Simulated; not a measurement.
# PtSSe/PtSSe (1T bilayer): band gap by G0W0 on PBEsol, part 2 of 2

Aim: the quasiparticle gap of PtSSe/PtSSe (1T bilayer), starting from PBEsol.

PBEsol, then G0W0 on it, plane waves, PAW. Known limits of the many-body steps: finite bands, screening cutoff and k mesh; no spin-orbit coupling in G0W0; no spin polarisation.

So far. Step 2 (Relaxing the structure): The program's warnings for this run: xc potential rough in thin density. Step 3 (The PBEsol band structure): Over mesh and path the gap is 0.792 eV, from k = (0.100, 0.100, 0.000) to k = (0.250, 0.000, 0.000). The least direct gap found is 1.012 eV, at k = (0.200, 0.000, 0.000). On the 6×6×1 mesh alone the same run gives 0.992 eV, so that mesh misses an edge of PBEsol: 0.992 − 0.792 = +0.200 eV. The program's warnings for this run: xc potential rough in thin density.

## (4) One-shot GW

G0W0 replaces the xc potential by a self-energy built once from the orbitals of the start. Levels are corrected in the window of bands that the input names, at points of the mesh.

This step: G0W0 on PBEsol, plane waves, PAW; PAW set soft_1.

File input.yaml:

```yaml
crystal:
  lattice:
    - [3.5881508399, 0.0, 0.0]
    - [-1.7940754199, 3.10742978, 0.0]
    - [0.0, 0.0, 40.0]
  atoms:
    - { symbol: Pt, position: [0.0, 0.0, 0.4286556576] }
    - { symbol: S, position: [0.3333333333, 0.6666666667, 0.4586162139] }
    - { symbol: Se, position: [0.6666666667, 0.3333333333, 0.3951504528] }
    - { symbol: Pt, position: [0.6666666667, 0.3333333333, 0.5713443424] }
    - { symbol: S, position: [0.3333333333, 0.6666666667, 0.5413837861] }
    - { symbol: Se, position: [0.0, 0.0, 0.6048495472] }
  periodic: [true, true, false]
kpoints:
  mp_grid: { grid: [6, 6, 1] }
hamiltonian:
  xc: pbesol
  pseudopotentials: { kind: paw, paw: { folder: soft_1 }, xc_functional: pbe }
scf:
  occupations: { method: fixed }
  convergence: { dr2_threshold: 1.0e-10 }
gw:
  n_empty_bands: 657
  ecut_chi: 75.0
  qp_bands: [v2, c2]
  qp_kpoints: band_edges
  screening: { model: contour_deformation }
```

Command:

```sh
dft run input.yaml --threads 8 --pin off --max-ram 17510MiB --backend cpu --events-out ev --progress --plain --runs-dir out
```

Numbers of over 12 decimals in the logs are rounded to 6 here.

Log:

```text
[...]
Crystal: 6 atoms, lattice volume = 445.997 Å³
Basis set: ecut = 420 eV, 8575 PW (Γ)
Bands: 48, of which v1, the nominal top of the filled ones, is band 40 counted from 1 (39 counted from 0)
Symmetry: 12 space group operations
[...]
k-points: 7 of 36
[...]
SCF iter   1: F=—  HF=-37393.372541 eV  |F-HF|=—  |Δ(HF+E_count)|=         —  Δρ=4.61e-2  dr2=1.10e1  ethr=3.10e-3  ⟨swp⟩=7.4  Hψ=1485  notcnv=0  defer=37
[...]
SCF iter  14: F=-37391.158935 eV  HF=-37391.158935 eV  |F-HF|=4.66e-10  |Δ(HF+E_count)|=  1.38e-10  Δρ=3.84e-8  dr2=2.42e-11  ethr=1.00e-12  ⟨swp⟩=22.4  Hψ=1942  notcnv=0
SCF 1 converged in 14 iterations: F = -37391.158935 eV  dr2 = 2.42e-11
[...]
G₀W₀ screening: q 1/7
[... further progress lines ...]
SCF converged after 14 iterations
Free energy (F): -37391.158935 eV
[...]
Internal energy: -37391.158935 eV  (E = F + TS)
E sigma→0 (E₀):  -37391.158935 eV
Fermi energy:    -5.074489 eV
[...]
--- Band table (eV; the first three rows and the last of 7) ---
  k-point 0: bands = [... 36 lower, -5.8008, -5.7193, -5.7193, -5.5889, -2.4890, -2.4890, -2.3725, -2.3725, ... 4 higher]
  k-point 1: bands = [... 36 lower, -5.9250, -5.8030, -5.7279, -5.0745, -3.8902, -3.6824, -2.8565, -2.7404, ... 4 higher]
  k-point 2: bands = [... 36 lower, -6.5453, -6.4864, -6.4387, -5.8944, -3.8209, -3.4044, -2.9204, -2.7881, ... 4 higher]
  k-point 6: bands = [... 36 lower, -6.6778, -6.6778, -6.6502, -6.1308, -4.0823, -3.7738, -3.4372, -3.4372, ... 4 higher]
  ° read free of the cell's end (the report's vacuum.weakly_bound_levels)
--- G₀W₀: contour deformation, 7 samples at zero and on the imaginary axis and 1 off it, 36 q-points, 657 empty bands' worth ---
  eigenvalues of the whole cell's RPA ε∞ on this k-mesh (on a slab, of 1 + 4πα/V) = 1.2392, 5.6311, 5.6311; static W/v taken at q = 0 is 0.348915
  bands read: the sum over 697 bands ends inside a degenerate multiplet in 1 slot, whose members it reads at an even weight; the widest, k=0: bands 697 to 698 (counted from 1) at 1/2 each
  gw.qp_kpoints: band_edges: 6 of 7 stored k-points solved, in 1 pass; an edge of the gap read off the rows below is read off those points alone
    valence top: of the k-points left out ik 3 came nearest to being solved in a further pass, in band 40 (counted from 1, as in the quasiparticle table): it holds the edge there only if its correction is more favourable than any solved in that band by at least 1.671 eV; those differ by 0.028 eV
    conduction bottom: of the k-points left out ik 3 came nearest to being solved in a further pass, in band 41 (counted from 1, as in the quasiparticle table): it holds the edge there only if its correction is more favourable than any solved in that band by at least 1.008 eV; those differ by 0.044 eV
    ik  band        ε_KS         Σx   Σc(E_QP)       V_xc       Z   E_QP_lin       E_QP  E_QP is
     0    39     -5.7193   -18.1509     1.4667   -16.4989  0.7147    -5.9060    -5.9047  root
     0    40     -5.5889   -18.9174     1.8615   -16.8883  0.6999    -5.7577    -5.7565  root
     0    41     -2.4890   -16.8192    -3.2384   -20.6213  0.6839    -1.9047    -1.9253  root
     0    42     -2.4890   -16.8192    -3.2384   -20.6213  0.6839    -1.9047    -1.9253  root
     1    39     -5.7279   -20.0342     1.8671   -17.9795  0.7157    -5.9169    -5.9155  root
     1    40     -5.0745   -20.3705     1.8294   -18.3820  0.7117    -5.2345    -5.2336  root
     1    41     -3.8902   -16.0650    -2.6892   -19.2735  0.7267    -3.3597    -3.3709  root
     1    42     -3.6824   -16.2816    -2.8339   -19.6688  0.7206    -3.1142    -3.1291  root
     2    39     -6.4387   -21.9012     2.8188   -18.8413  0.6910    -6.6832    -6.6798  root
     2    40     -5.8944   -21.4207     2.3145   -18.9234  0.7016    -6.0786    -6.0772  root
     2    41     -3.8209   -16.6295    -2.8631   -20.0295  0.7228    -3.2717    -3.2841  root
     2    42     -3.4044   -16.4693    -2.9622   -19.9645  0.7083    -2.8526    -2.8715  root
     4    39     -5.8910   -20.8245     2.2699   -18.3277  0.7059    -6.1204    -6.1179  root
     4    40     -5.2873   -20.6666     1.9453   -18.5522  0.7128    -5.4574    -5.4564  root
     4    41     -3.8300   -15.4088    -2.9282   -18.8758  0.7221    -3.2784    -3.2912  root
     4    42     -3.8190   -15.2756    -2.9716   -18.7701  0.7231    -3.2841    -3.2961  root
     5    39     -6.3445   -23.2291     2.9373   -20.0700  0.6994    -6.5689    -6.5663  root
     5    40     -5.9892   -22.7865     2.6478   -19.9514  0.7024    -6.1779    -6.1765  root
     5    41     -3.8277   -15.9247    -2.9136   -19.3662  0.7200    -3.2874    -3.2998  root
     5    42     -3.6413   -15.7761    -3.0117   -19.3262  0.7147    -3.0883    -3.1030  root
     6    39     -6.6502   -26.0274     3.7354   -22.0841  0.6844    -6.8611    -6.8581  root
     6    40     -6.1308   -25.1331     3.2026   -21.7567  0.6984    -6.3063    -6.3047  root
     6    41     -4.0823   -16.3550    -2.9855   -19.8939  0.7204    -3.5157    -3.5290  root
     6    42     -3.7738   -15.5172    -3.0864   -19.1401  0.7118    -3.2223    -3.2373  root
```

Wall time 5.1 min (8 threads of Arm Neoverse V1, shared host); peak memory 8.9 GiB.

Numbers from this step:

```
bands summed                                    : 697
plane waves in the screening matrix             : 711
q-points in the mesh                            : 36
G0W0 gap over the corrected points              : 1.705 eV
k of the valence top                            : 0, 0.1667, 0
k of the conduction bottom                      : 0.3333, 0.3333, 0
starting gap on the mesh                        : 0.9921 eV
Z at the valence top                            : 0.7117
Z at the conduction bottom                      : 0.7204
least direct G0W0 gap over the corrected points : 1.863 eV
```

Over 6 of 7 irreducible mesh points the G0W0 gap is 1.705 eV, from k = (0.000, 0.167, 0.000) to k = (0.333, 0.333, 0.000). The PBEsol gap of this run on the mesh is 0.992 eV. The two states that bound the G0W0 gap lie that far apart at the start, so the correction of the gap is 1.705 − 0.992 = +0.713 eV.

Labels follow the order of the start: v1 is the top filled band, c1 the lowest empty one; levels that stay degenerate share a row, the window can cut a multiplet, doubted levels are not marked in this list, bands outside the window were not corrected, and the list may be a part of the corrected levels. The levels before and after the correction (eV, zero at the valence-band top of each column):

```
           conduction bottom  valence top
Kohn-Sham               0.99         0.00
     G0W0               1.70         0.00
```

```
                        level  occupation  energy (eV)
Kohn-Sham      (0 0.167 0) v2           2       -0.653
Kohn-Sham      (0 0.167 0) v1           2        0.000
Kohn-Sham      (0 0.167 0) c1           0        1.184
Kohn-Sham      (0 0.167 0) c2           0        1.392
Kohn-Sham  (0.333 0.333 0) v2           2       -1.576
Kohn-Sham  (0.333 0.333 0) v1           2       -1.056
Kohn-Sham  (0.333 0.333 0) c1           0        0.992
Kohn-Sham  (0.333 0.333 0) c2           0        1.301
     G0W0      (0 0.167 0) v2           2       -0.682
     G0W0      (0 0.167 0) v1           2        0.000
     G0W0      (0 0.167 0) c1           0        1.863
     G0W0      (0 0.167 0) c2           0        2.105
     G0W0  (0.333 0.333 0) v2           2       -1.624
     G0W0  (0.333 0.333 0) v1           2       -1.071
     G0W0  (0.333 0.333 0) c1           0        1.705
     G0W0  (0.333 0.333 0) c2           0        1.996
```

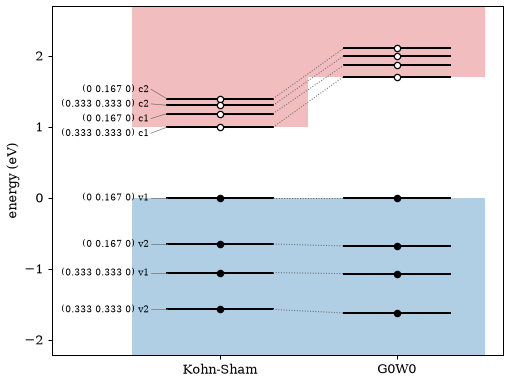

Levels before and after the correction. Shaded: valence and conduction bands. Filled marks are occupied levels, open marks empty ones.

The parts of the quasiparticle energy for the two states that bound the G0W0 gap, in eV on the run's own scale (QP = start + Σx + Σc − Vxc, with Σc at the quasiparticle energy):

```
             edge                      k  band   start       Σx      Σc      Vxc      Z      QP
      valence top  (0.000, 0.167, 0.000)    40  −5.074  −20.370   1.829  −18.382  0.712  −5.234
conduction bottom  (0.333, 0.333, 0.000)    41  −4.082  −16.355  −2.986  −19.894  0.720  −3.529
```

## (5) Spin-orbit coupling

This run has two-component orbitals with spin-orbit coupling.

This step: DFT, PBEsol with spin-orbit coupling, plane waves, PAW; PAW set soft_1.

input.yaml, as its differences from that of step 4:

```diff
@@ -15,13 +15,23 @@
   mp_grid: { grid: [6, 6, 1] }
+  band_path:
+    path:
+      - [0.0, 0.0, 0.0]
+      - [0.5, 0.0, 0.0]
+      - [0.3333333333, 0.3333333333, 0.0]
+      - [0.1, 0.1, 0.0]
+      - [0.25, 0.0, 0.0]
+      - [0.2, 0.0, 0.0]
+    npoints: 1
 hamiltonian:
   xc: pbesol
-  pseudopotentials: { kind: paw, paw: { folder: soft_1 }, xc_functional: pbe }
+  pseudopotentials: { kind: paw_fr, paw: { folder: soft_1 }, xc_functional: pbe }
 scf:
-  occupations: { method: fixed }
-  convergence: { dr2_threshold: 1.0e-10 }
-gw:
-  n_empty_bands: 657
-  ecut_chi: 75.0
-  qp_bands: [v2, c2]
-  qp_kpoints: band_edges
-  screening: { model: contour_deformation }
+  occupations: { method: fermi_dirac, width: 0.02 }
+  n_extra_bands: 12
+magnetization:
+  noncollinear: true
+  spin_orbit: true
+output:
+  eigenvalues: true
+  forces: true
+  stress: true
```

Log:

```text
[...]
non-collinear run that drives no moment, with spin-orbit: no starting moment large enough to seed its density (crystal.atoms[].spin), no starting occupations that ask for one, no magnetisation constraint and no magnetic field, so the semilocal B_xc is pinned to zero
Crystal: 6 atoms, lattice volume = 445.997 Å³
Basis set: ecut = 420 eV, 8575 PW (Γ), exchange–correlation on 48×48×540 points (8 copies of the dense FFT grid, shifted against one another)
Bands: 92, of which v1, the nominal top of the filled ones, is band 80 counted from 1 (79 counted from 0)
Symmetry: 12 space group operations + 12 with time reversal
[...]
k-points: 7 of 36
Projection manifold: j_resolved (fully-relativistic pseudo-atomic orbitals)
[...]
SCF iter   1: F=—  HF=-37461.960259 eV  |F-HF|=—  |Δ(HF+E_count)|=         —  Δρ=4.79e-2  dr2=1.24e1  dr2_m=0.00e0 (ungated)  ethr=3.10e-3  |M|=0.00e0 ∫|m|=0.00e0 μB  |m|>n=0.0e0 m-floor=0.0e0 τ_xc=0.0e0  β_m=0.30  ⟨swp⟩=19.0  Hψ=2617  notcnv=0
[...]
spin=Noncollinear: Resta preconditioning applied to the charge; magnetization (m_x, m_y, m_z) channels mix plain (no charge-response kernel on spin).
SCF iter   2: F=—  HF=-37459.631253 eV  |F-HF|=—  |Δ(HF+E_count)|=    2.33e0  Δρ=1.72e-2  dr2=5.40e-1  dr2_m=0.00e0 (ungated)  ethr=3.10e-3  |M|=0.00e0 ∫|m|=0.00e0 μB  |m|>n=0.0e0 m-floor=0.0e0 τ_xc=0.0e0  β_m=0.32  ⟨swp⟩=4.0  Hψ=753  notcnv=0  defer=28
[...]
SCF iter  11: F=-37459.491451 eV  HF=-37459.491451 eV  |F-HF|=4.31e-9  |Δ(HF+E_count)|=   9.76e-9  Δρ=1.41e-6  dr2=1.16e-8  dr2_m=0.00e0 (ungated)  ethr=1.25e-10  |M|=0.00e0 ∫|m|=0.00e0 μB  |m|>n=0.0e0 m-floor=0.0e0 τ_xc=0.0e0  ⟨swp⟩=21.4  Hψ=1848  notcnv=0
SCF 1 converged in 11 iterations: F = -37459.491451 eV  dr2 = 1.16e-8
[...]
SCF converged after 11 iterations
Magnetization: |M| = 0.0000 μB,  M = (+0.0000, +0.0000, +0.0000) μB
Absolute magnetization: 0.0000 μB (∫|m|)
  site 0: m = (+0.0000, +0.0000, +0.0000) μB, |m| = 0.0000 μB  (R = 0.99 Å)
  site 1: m = (+0.0000, +0.0000, +0.0000) μB, |m| = 0.0000 μB  (R = 0.99 Å)
  site 2: m = (+0.0000, +0.0000, +0.0000) μB, |m| = 0.0000 μB  (R = 1.02 Å)
  site 3: m = (+0.0000, +0.0000, +0.0000) μB, |m| = 0.0000 μB  (R = 0.99 Å)
  site 4: m = (+0.0000, +0.0000, +0.0000) μB, |m| = 0.0000 μB  (R = 0.99 Å)
  site 5: m = (+0.0000, +0.0000, +0.0000) μB, |m| = 0.0000 μB  (R = 1.02 Å)
Free energy (F): -37459.491451 eV
[...]
Internal energy: -37459.491451 eV  (E = F + TS)
E sigma→0 (E₀):  -37459.491451 eV
Fermi energy:    -4.548926 eV
[...]
--- Forces (eV/Å), atoms counted from 1 ---
  atom   1  Pt     0.00000000     0.00000000    -0.07275564
  atom   2  S      0.00000000     0.00000000    -0.02924966
  atom   3  Se    -0.00000000     0.00000000    -0.08000041
  atom   4  Pt    -0.00000000    -0.00000000     0.07275564
  atom   5  S     -0.00000000    -0.00000000     0.02924966
  atom   6  Se     0.00000000    -0.00000000     0.08000041
  max |Σ_I F_I| component: 1.39e-17 eV/Å
--- 2D stress c σ (N/m, compression-positive) ---
        2.441437      -0.000000       0.000000
       -0.000000       2.441437       0.000000
        0.000000       0.000000       0.000000
  P = ½ c Tr σ = 2.4414 N/m
--- Band table (eV; the first three rows and the last of 7) ---
  k-point 0: bands = [... 76 lower, -5.5734, -5.5734, -5.5724, -5.5724, -2.5532, -2.5532, -2.4461, -2.4461, ... 8 higher]
  k-point 1: bands = [... 76 lower, -5.6547, -5.6547, -5.0635, -5.0635, -3.8769, -3.8769, -3.6759, -3.6759, ... 8 higher]
  k-point 2: bands = [... 76 lower, -6.2508, -6.2508, -5.8278, -5.8278, -3.7957, -3.7957, -3.3937, -3.3937, ... 8 higher]
  k-point 6: bands = [... 76 lower, -6.5845, -6.5845, -6.0993, -6.0993, -4.0563, -4.0563, -3.7695, -3.7695, ... 8 higher]
```

Wall time 24 s (8 threads); peak memory 3.3 GiB; 3 min of CPU time.

Numbers from this step:

- gap: 0.8165 eV
- valence top at: k = (0.100, 0.100, 0.000)
- conduction bottom at: k = (0.250, 0.000, 0.000)
- least direct gap: 1.012 eV
- cell height: 40 Å
- thickness between outer atoms: 8.388 Å
- ionisation potential (top face): 5.033 eV
- electron affinity (top face): 4.216 eV

Over mesh and listed points the gap is 0.817 eV, from k = (0.100, 0.100, 0.000) to k = (0.250, 0.000, 0.000). The least direct gap found is 1.012 eV, at k = (0.200, 0.000, 0.000). On the 6×6×1 mesh alone the same run gives 1.007 eV, so that mesh misses an edge of PBEsol+SOC: 1.007 − 0.817 = +0.190 eV. PBEsol+SOC against PBEsol: 0.817 − 0.792 = +0.025 eV, with the same mesh, set of files (read in its fully relativistic form for the spin-orbit run) and cutoff, and both edges at the same k points. The spin-orbit run sees mesh and listed points alone, so its gap is an upper bound: the coupling can move an edge off these points, and the change over the zone, its sign included where it is small, is not known.

## (6) Side by side

Each gap is the least one over the points named; times are wall times on shared hosts, not benchmarks. A G0W0 time includes the run's own self-consistent start. Runs with listed points see these and the mesh alone, so an edge that moves elsewhere is missed. Rows marked * are further runs, not shown as steps, whose inputs differ from the G0W0 step on the same start in the columns given; solver thresholds can differ too.

```
       level   mesh       files, cutoff  bands summed, screening                          points  gap (eV)            valence top      conduction bottom  least direct gap (eV)     time
      PBEsol  6×6×1  soft_1 PAW, 420 eV                        -                   mesh and path     0.792  (0.100, 0.100, 0.000)  (0.250, 0.000, 0.000)                  1.012    4.7 s
  PBEsol+SOC  6×6×1  soft_1 PAW, 420 eV                        -          mesh and listed points     0.817  (0.100, 0.100, 0.000)  (0.250, 0.000, 0.000)                  1.012     24 s
G0W0@PBEsol*  6×6×1  soft_1 PAW, 420 eV               305, 41 eV  6 of 7 irreducible mesh points     1.635  (0.000, 0.167, 0.000)  (0.333, 0.333, 0.000)                  1.795     63 s
 G0W0@PBEsol  6×6×1  soft_1 PAW, 420 eV               697, 75 eV  6 of 7 irreducible mesh points     1.705  (0.000, 0.167, 0.000)  (0.333, 0.333, 0.000)                  1.863  5.1 min
```

## (7) Outcome

```
PBEsol gap over mesh and path                       : 0.792 eV, from k = (0.100, 0.100, 0.000) to k = (0.250, 0.000, 0.000)
G0W0@PBEsol gap over 6 of 7 irreducible mesh points : 1.705 eV, from k = (0.000, 0.167, 0.000) to k = (0.333, 0.333, 0.000)
PBEsol+SOC gap over mesh and listed points          : 0.817 eV
GW settings                                         : 6×6×1 mesh, 657 empty bands, screening to 75 eV, PAW set soft_1 files
known limits                                        : finite bands, screening cutoff and k mesh; no spin-orbit coupling in G0W0; no spin polarisation
```

**Reading.** Over 6 of 7 irreducible mesh points the G0W0 gap is 1.705 eV, from k = (0.000, 0.167, 0.000) to k = (0.333, 0.333, 0.000). The PBEsol gap of this run on the mesh is 0.992 eV. The two states that bound the G0W0 gap lie that far apart at the start, so the correction of the gap is 1.705 − 0.992 = +0.713 eV. The valence state moves by −5.234 − (−5.074) = −0.160 eV and the conduction state by −3.529 − (−4.082) = +0.553 eV, on the run's own scale; with 305 bands the edge states move by +0.151 and +0.794 eV, so the split between the edges depends on the bands and cutoff. Over mesh and path, PBEsol puts the valence top at k = (0.100, 0.100, 0.000) and conduction bottom at k = (0.250, 0.000, 0.000), where no G0W0 correction was computed. The G0W0 gap over the whole zone is therefore not known from this run; at its settings it can only be equal to or under the 1.705 eV found, and no correction is carried over from another point. For the start itself the gap is 0.792 eV over mesh and path and 0.992 eV on the mesh of the G0W0 run. From 305 bands and 41 eV to 697 bands and 75 eV the gap moves by 1.705 − 1.635 = +0.070 eV; bands and screening cutoff rise together, so their parts are not told apart. Two runs can't test a law of convergence, so the limit is not known. PBEsol+SOC against PBEsol: 0.817 − 0.792 = +0.025 eV, with the same mesh, set of files (read in its fully relativistic form for the spin-orbit run) and cutoff, and both edges at the same k points. The spin-orbit run sees mesh and listed points alone, so its gap is an upper bound: the coupling can move an edge off these points, and the change over the zone, its sign included where it is small, is not known. What spin-orbit coupling does to the G0W0 levels was not computed, so no sum with the G0W0 gap is formed. The G0W0 runs are scalar-relativistic. The runs have no spin polarisation, and the cell holds Pt; whether a magnetic state lies lower is not shown here. Where d states form a band edge, one-shot GW is known to depend on its start; the orbital character of the edges was not analysed here. No pair of G0W0 runs that differ in the mesh alone is shown (6×6×1 is a supercell whose nearest images lie 22 Å apart), so the error from the mesh is not known here. G0W0 is shown with one set of atomic data (soft_1 PAW), so the error from the files is not known here.

[Paths, hosts, dates, memory and timing lines, banners, echoed tables and standing remarks are left out of the program output.]

[Logs are printed without paths, hosts, clocks, repeated set-up lines and the standing remarks that a program may print on its own settings, such as how far it seeks lower states.]

[Runs of the session that timed out or met a known fault of the program may be left out.]

[Cells called generated may have been cut or substituted from an entry of the Crystallography Open Database or the Materials Project.]

[Hosts, paths, dates, database ids (printed as entryN), source tags and the programs' standing remarks are cut or masked in the printed files.]
